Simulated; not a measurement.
# Short-range order in 81GeO₂–15Li₂O–4Gd₂O₃ (mol %) glass

An 81GeO₂–15Li₂O–4Gd₂O₃ (mol %) glass at 3.92 g/cm³. 83 atoms were held at 4000 K as a melt, then quenched to 300 K at 10 K/ps, with the pair potential of Pedone and co-workers (2006). After that the atoms were relaxed with PBE in the fixed cell. g(r) compares the number of pairs at each distance with that of a uniform spread of atoms, here smoothed by 0.09 Å. Other pairs aren't drawn.

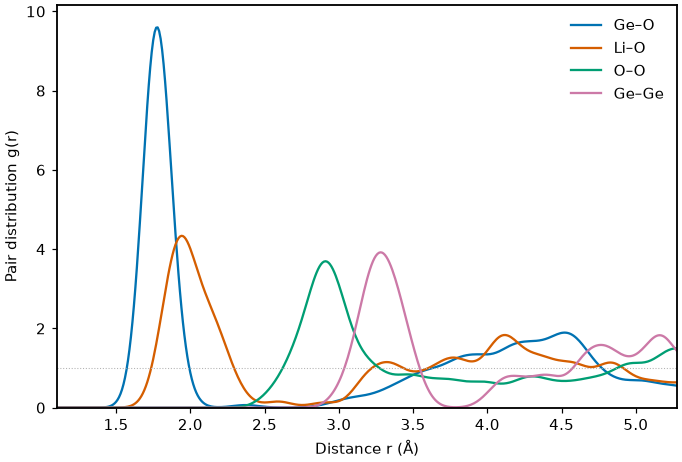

The Ge–O bonds average 1.80 Å, with a spread of 0.07 Å. Any cutoff between 2.38 and 2.92 Å counts the same neighbours: 4.14 for each Ge atom on average. The first O–O peak is at 2.91 Å, 1.62 times the bond length; in a regular tetrahedron the edge is 1.63 times the distance from the centre to a corner. The Li–O bonds average 2.05 Å, with a spread of 0.17 Å. Any cutoff between 2.61 and 2.89 Å counts the same neighbours: 3.88 for each Li atom on average. Beyond 5.3 Å, half the width of the box, the cell's own copies would show.

Unless a measurement is named, the values are calculated.

Measured cost: 4.7 min on 4 threads of Arm Neoverse V2, shared host (relaxation of atoms, PBE, spin-polarised, Li8Gd2Ge22O51, 83 atoms, k-mesh 1×1×1, cutoff 420 eV).
